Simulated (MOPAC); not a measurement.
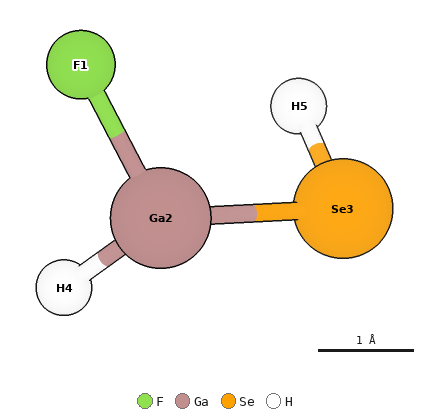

**Figure 1.** The structure as given in the input (ball-and-stick view, seen at a tilt; atoms are numbered from 1 in the order of the input). Sticks mark near contacts. Bond lengths as drawn: F–Ga 1.83 Å, Ga–H 1.49 Å, Ga–Se 2.23 Å and H–Se 1.45 Å.

# Saddle-point search, with input and output: GaH2SeF

GaH2SeF, SMILES [F][GaH][SeH], computed with MNDO, closed shell (MOPAC 23.2.5).

The geometry was optimised with MNDO.

### Input file (fgah2se.mop)
```
MNDO CYCLES=150 TS GNORM=0.1 AUX(PRECISION=6) THREADS=1
FGaH2Se charge 0

F 0.000000 1 0.000000 1 0.000000 1
Ga 1.833100 1 0.000000 1 0.000000 1
Se 2.758750 1 2.026710 1 0.000000 1
H 2.106380 1 -0.679170 1 -1.297810 1
H 1.696840 1 2.597130 1 -0.808690 1
```

Machine: 1 thread of AMD EPYC (Zen 3), 64 GiB of memory available, shared host.

Launch command:
```bash
mopac fgah2se.mop
```

### Output
```
MOPAC v23.2.5
MNDO CALCULATION RESULTS

 *  MNDO       - The MNDO Hamiltonian to be used
 *  TS         - USE EF ROUTINE FOR TS SEARCH
 *  THREADS=1  - MULTI-THREADING NOT USED
 *  CYCLES=    - DO A MAXIMUM OF 150 STEPS
 *  GNORM      - EXIT WHEN GRADIENT NORM DROPS BELOW 0.100
 *  AUX        - OUTPUT AUXILIARY INFORMATION
MNDO CYCLES=150 TS GNORM=0.1 AUX(PRECISION=6) THREADS=1
 FGaH2Se charge 0

   ATOM   CHEMICAL          X               Y               Z
  NUMBER   SYMBOL      (ANGSTROMS)     (ANGSTROMS)     (ANGSTROMS)

     1       F          0.00000000  *   0.00000000  *   0.00000000  *
     2      Ga          1.83310000  *   0.00000000  *   0.00000000  *
     3      Se          2.75875000  *   2.02671000  *   0.00000000  *
     4       H          2.10638000  *  -0.67917000  *  -1.29781000  *
     5       H          1.69684000  *   2.59713000  *  -0.80869000  *

          CARTESIAN COORDINATES

    NO.       ATOM           X           Y           Z

     1         F          0.0000      0.0000      0.0000
     2        Ga          1.8331      0.0000      0.0000
     3        Se          2.7588      2.0267      0.0000
     4         H          2.1064     -0.6792     -1.2978
     5         H          1.6968      2.5971     -0.8087

           Empirical Formula: H2 F Ga Se  =     5 atoms

      MOLECULAR POINT GROUP   :   C1

      RHF CALCULATION, NO. OF DOUBLY OCCUPIED LEVELS = 9

          Transition state refinement using EF

          HESSIAN CALCULATED NUMERICALLY

 CYCLE:     1 TIME:   0.027 TIME LEFT:  2.00D  GRAD.:     0.359 HEAT: -68.35718
 CYCLE:     2 TIME:   0.004 TIME LEFT:  2.00D  GRAD.:     1.302 HEAT: -68.35302
 CYCLE:     3 TIME:   0.004 TIME LEFT:  2.00D  GRAD.:     0.057 HEAT: -68.35428

     GRADIENT =  0.05691 IS LESS THAN CUTOFF =  0.10000

 -------------------------------------------------------------------------------
 MNDO CYCLES=150 TS GNORM=0.1 AUX(PRECISION=6) THREADS=1
 FGaH2Se charge 0

     GEOMETRY OPTIMISED USING EIGENVECTOR FOLLOWING (TS).
     SCF FIELD WAS ACHIEVED

                              MNDO CALCULATION

          FINAL HEAT OF FORMATION =        -68.35428 KCAL/MOL =    -285.99431 KJ/MOL

          COSMO AREA              =        106.10 SQUARE ANGSTROMS
          COSMO VOLUME            =         91.98 CUBIC ANGSTROMS

          GRADIENT NORM           =          0.05691          =       0.02545 PER ATOM
          IONIZATION POTENTIAL    =          9.119310 EV
          HOMO LUMO ENERGIES (EV) =         -9.119 -0.955
          NO. OF FILLED LEVELS    =          9
          MOLECULAR WEIGHT        =        169.7092         POINT GROUP:  C1

          MOLECULAR DIMENSIONS (Angstroms)

            Atom       Atom       Distance
           Se     3    F     1     3.42453
            H     5    H     4     2.99362
            H     4   Ga     2     1.13066

          SCF CALCULATIONS        =         19

          WALL-CLOCK TIME         =      0.043 SECONDS
          COMPUTATION TIME        =      0.037 SECONDS

   ATOM   CHEMICAL          X               Y               Z
  NUMBER   SYMBOL      (ANGSTROMS)     (ANGSTROMS)     (ANGSTROMS)

     1       F         -0.00051521  *   0.00287350  *  -0.01100709  *
     2      Ga          1.83263786  *   0.00075713  *   0.00388572  *
     3      Se          2.76284122  *   2.02555770  *  -0.00786713  *
     4       H          2.11721229  *  -0.70155582  *  -1.27889524  *
     5       H          1.65587703  *   2.61094160  *  -0.74250523  *

                             CARTESIAN COORDINATES

   1    F       -0.000515207     0.002873499    -0.011007093
   2   Ga        1.832637858     0.000757125     0.003885719
   3   Se        2.762841218     2.025557697    -0.007867131
   4    H        2.117212285    -0.701555824    -1.278895235
   5    H        1.655877033     2.610941602    -0.742505230

           Empirical Formula: H2 F Ga Se  =     5 atoms

      MOLECULAR POINT GROUP   :   C1

                  EIGENVALUES
 -39.73227 -24.70796 -14.41632 -14.16222 -13.58667 -13.17726 -12.00688 -10.54316
  -9.11931  -0.95514  -0.69230   0.22282   0.54930   2.24444

              NET ATOMIC CHARGES AND DIPOLE CONTRIBUTIONS

  ATOM NO.   TYPE          CHARGE      No. of ELECS.   s-Pop       p-Pop
    1          F          -0.515452        7.5155     1.90560     5.60985
    2         Ga           0.884267        2.1157     0.35135     1.76439
    3         Se          -0.251630        6.2516     1.67003     4.58160
    4          H          -0.140013        1.1400     1.14001
    5          H           0.022828        0.9772     0.97717
 DIPOLE           X         Y         Z       TOTAL
 POINT-CHG.     3.204    -1.694     0.832     3.718
 HYBRID        -0.483    -0.280     0.162     0.581
 SUM            2.721    -1.974     0.994     3.505

          ATOMIC ORBITAL ELECTRON POPULATIONS

     Atom    s        px        py        pz
    1  F   1.90560   1.70839   1.94754   1.95393
    2 Ga   0.35135   0.44149   0.64493   0.67796
    3 Se   1.67003   1.33899   1.52881   1.71380
    4  H   1.14001
    5  H   0.97717

 *                    *
 * JOB ENDED NORMALLY *
 *                    *

 TOTAL JOB TIME:             0.05 SECONDS

 == MOPAC DONE ==
```

### Trajectory as extended XYZ (Å, eV, eV/Å), 3 frames, from step=0 to step=2
```
5
Properties=species:S:1:pos:R:3:forces:R:3 step=0 energy=-2.96425
F     0.0000    0.0000    0.0000   -0.0071  -0.0029  -0.0016
Ga    1.8331    0.0000    0.0000    0.0059  -0.0038   0.0049
Se    2.7588    2.0267    0.0000    0.0056   0.0036   0.0020
H     2.1064   -0.6792   -1.2978   -0.0032   0.0052  -0.0014
H     1.6968    2.5971   -0.8077   -0.0012  -0.0022  -0.0038
5
Properties=species:S:1:pos:R:3:forces:R:3 step=1 energy=-2.96407
F    -0.0003    0.0037   -0.0113    0.0010  -0.0009  -0.0003
Ga    1.8329    0.0004    0.0042   -0.0001   0.0012  -0.0026
Se    2.7629    2.0254   -0.0079   -0.0309   0.0133  -0.0213
H     2.1173   -0.7011   -1.2795   -0.0004   0.0011   0.0032
H     1.6527    2.6109   -0.7429    0.0304  -0.0147   0.0210
5
Properties=species:S:1:pos:R:3:forces:R:3 step=2 energy=-2.96412
F    -0.0005    0.0029   -0.0110   -0.0003  -0.0001  -0.0008
Ga    1.8326    0.0008    0.0039   -0.0002   0.0000   0.0009
Se    2.7628    2.0256   -0.0079    0.0013  -0.0004  -0.0010
H     2.1172   -0.7016   -1.2789    0.0001   0.0003   0.0003
H     1.6559    2.6109   -0.7425   -0.0010   0.0002   0.0006
```

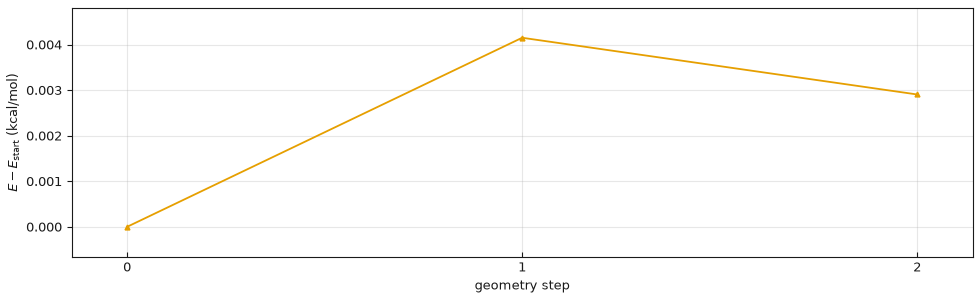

**Figure 2.** Progress of the saddle-point search, step by step (steps are counted from 0).

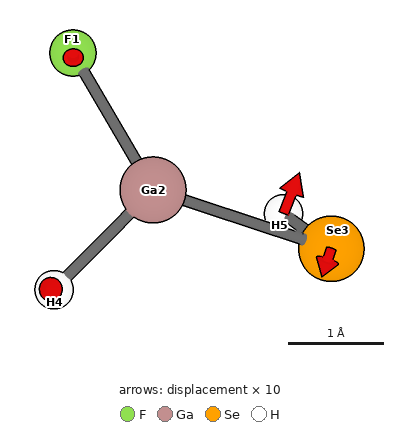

**Figure 3.** The starting structure with the displacements as red arrows, magnified 10 times (ball-and-stick view, seen at a tilt). The two geometries are laid on each other by the best rigid fit. After 2 geometry steps the energy has risen by next to nothing (0.0 kcal/mol). The largest force component goes from 0.0071 to 0.0013 eV/Å. H5 moves most after the best rigid fit: 0.048 Å. Largest moves by element: H 0.048 Å, Se 0.034 Å, F 0.026 Å, Ga 0.006 Å. (Atoms are counted from 1 in the order of the input.)

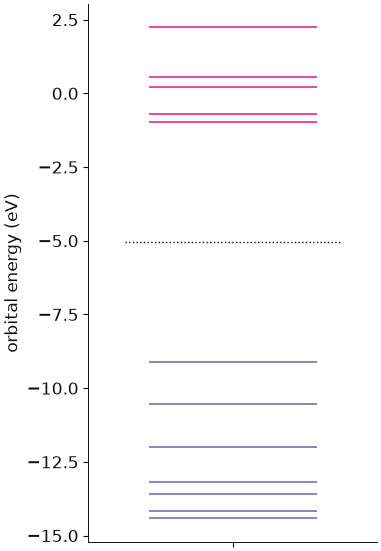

**Figure 4.** Orbital energies near the frontier; the dotted line parts filled from empty levels, and levels within 0.02 eV of each other stand side by side. Highest filled −9.12 eV, lowest empty −0.96 eV, 8.16 eV apart.

### Results in brief

- outcome: converged
- heat of formation: −68.35 kcal/mol
- basis functions: 14
- largest force: 0.002 eV/Å
- HOMO: −9.12 eV
- LUMO: −0.95 eV
- dipole moment: 3.50 D
- peak memory: 0.11 GiB

MOPAC's energies along a path are heats of formation.
